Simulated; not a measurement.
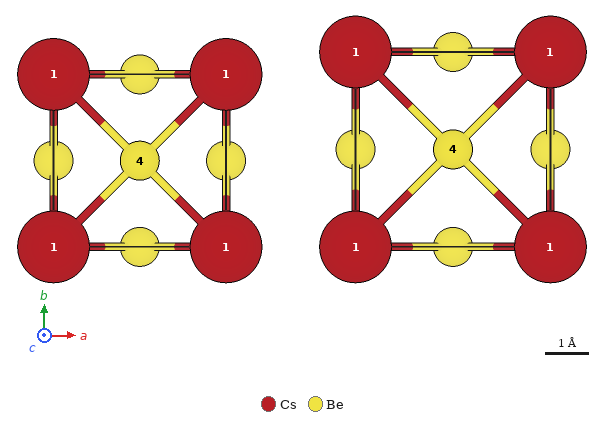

Two geometries of solid CsBe₃ (built on the Cu3Au (L1_2)_221 type) (coarse preliminary run), drawn at one scale. One is the start of a relaxation, the other its converged end. A ball-and-stick model of the cell of the calculation, seen along the c axis.

Level of theory: DFT PBE, scalar-relativistic, plane waves, PAW. Settings: plane-wave cutoff 420 eV; k-point mesh 4 × 4 × 4; occupations gaussian; smearing width 0.1 eV; no spin polarisation; cell and atoms relaxed; force threshold 0.04 eV/Å; at most 70 steps.

**Which one is relaxed?**

The right one is the relaxed one. Case: Cu3Au (L1_2) type (Pm-3m, No. 221). After 3 accepted moves (4 points after the start) the energy has fallen by 218 meV per atom. All forces vanish by symmetry, so only the cell relaxes. Pressure: 9.95 GPa at the start and 0.33 GPa at the end. The SCF was repeated once at an unchanged geometry on a basis and grid sized afresh for the cell, which shifted the energy by 2.3 meV per atom at most. No atom moves by more than 0.005 Å relative to the cell. The drawn cell changes as follows: a = b = c 4.055 → 4.582 Å (+13.0 %); the volume changes by +44.3 %. Among the contacts that change: Be–Cs 2.867 → 3.240 Å. The space group stays Pm-3m (No. 221). Cost: 7.8 s on 1 thread of Arm Neoverse N1, on a shared host, peak memory 0.32 GiB.

Limits of the set-up: the k-point mesh may be coarse for a cell with partly filled bands.
